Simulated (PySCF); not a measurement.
Input file:

```
{"job": {"kind": "nmr", "xc": "PBE0", "basis": "pcSseg-1", "pop": false}, "charge": 0, "multiplicity": 1}
C     -1.747214     1.235890    -0.113311
N     -1.257174    -0.123838    -0.176270
B     -0.002784    -0.583338     0.226730
C      0.334290    -2.142440     0.140256
O      0.907986     0.311862     0.781489
C      1.815911     1.065346     0.034597
H     -1.922254     1.639095    -1.115929
H     -1.005511     1.848285     0.393906
H     -2.683607     1.284362     0.448077
H     -1.948964    -0.772011    -0.521531
H     -0.497417    -2.738076    -0.226281
H      0.615036    -2.526349     1.117987
H      1.184078    -2.320332    -0.516165
H      2.554195     0.421283    -0.461271
H      2.338088     1.733152     0.723032
H      1.315340     1.667109    -0.735315
```

Command:

```sh
OMP_NUM_THREADS=1 python ens_run.py task.json out
```

Geometry: GFN2-xTB; a saddle point, not a minimum.

Level of theory: PBE0/pcSseg-1, SCF density, gas phase, non-relativistic in PySCF 2.14.0.

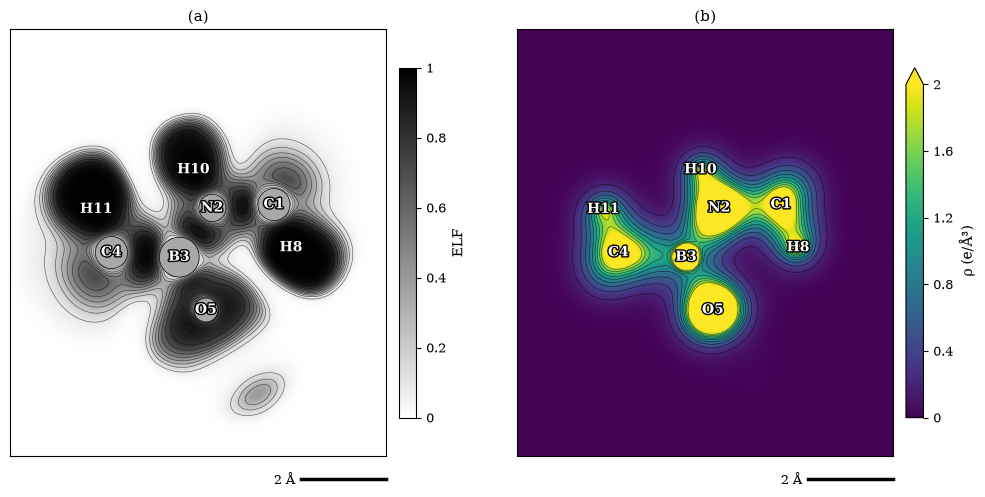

C3H10BNO (SMILES CNB(C)OC). (a) electron localisation function; (b) total electron density on the plane of atoms N2, C1 and H8. Grey discs cover the atomic cores in the ELF map.

Q: What do the fields say about this system?

A:
- The plane passes through C, N, B, O and H nuclei.
- B–O (1.39 Å): ρ is about 1.9 e/Å³ halfway; the ELF peaks at about 0.90 between the atoms; a shared but strongly polarised pair.
- B–N (1.40 Å): ρ is about 2 e/Å³ halfway; the ELF peaks at about 0.90 between the atoms, as expected for a polar covalent bond.
- C–N (1.45 Å): ρ at the midpoint is about 1.9 e/Å³; the ELF peaks at about 0.95 between the atoms; a covalent bond.
- C–B (1.60 Å): ρ at the midpoint is about 1.3 e/Å³; the ELF peaks at about 1 between the atoms (a shared electron pair).
- N–H (1.01 Å): ρ is about 2.9 e/Å³ halfway; the ELF climbs to about 1 towards the hydrogen, as it does in any bond to H; a covalent bond by its length.
- The ELF also peaks beside O5, away from the bonds: lone-pair regions.

The PBE0/pcSseg-1 NMR shielding run behind this (16 atoms in its input) needed 16 s of wall time on one thread of AMD EPYC 7R13, with a peak memory of 0.74 GiB. The host was shared, so the time is rough.
